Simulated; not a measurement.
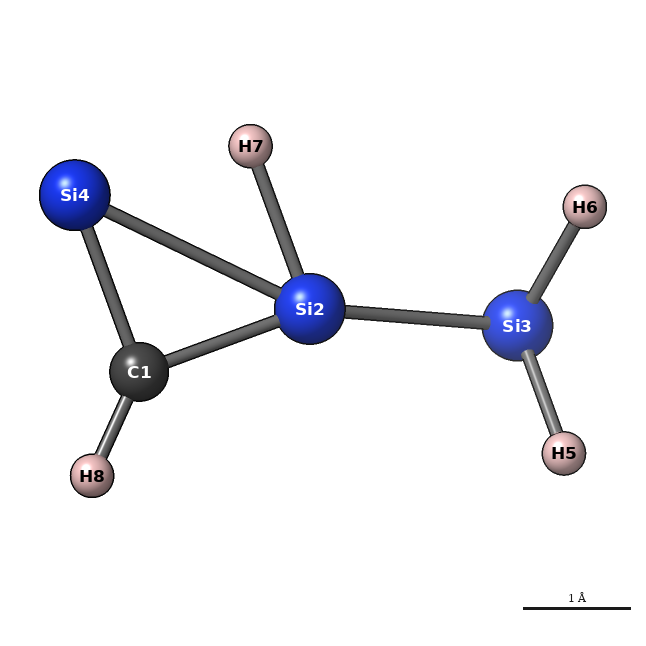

The atoms are numbered. The computed structure is the end point of a PBE0-D4/def2-TZVP optimisation. No frequency run is at hand to confirm it as a minimum.

Give these bond angles: Si2–C1–Si4, Si2–C1–H8, Si4–C1–H8, C1–Si2–Si3, C1–Si2–Si4, C1–Si2–H7, Si3–Si2–Si4, Si3–Si2–H7, Si4–Si2–H7, Si2–Si3–H5, Si2–Si3–H6, H5–Si3–H6, C1–Si4–Si2.

```tsv
angle	degrees
Si2–C1–Si4	90.6
Si2–C1–H8	135.0
Si4–C1–H8	134.5
C1–Si2–Si3	151.6
C1–Si2–Si4	44.9
C1–Si2–H7	89.4
Si3–Si2–Si4	152.8
Si3–Si2–H7	112.8
Si4–Si2–H7	44.5
Si2–Si3–H5	91.5
Si2–Si3–H6	92.1
H5–Si3–H6	100.1
C1–Si4–Si2	44.5
```

A run of the PBE0-D4/def2-TZVP calculation behind this (8 atoms in its input) took 76 s on 2 threads of Intel Xeon Platinum 8259CL. The host was shared, so the time is rough. The program was a development build.
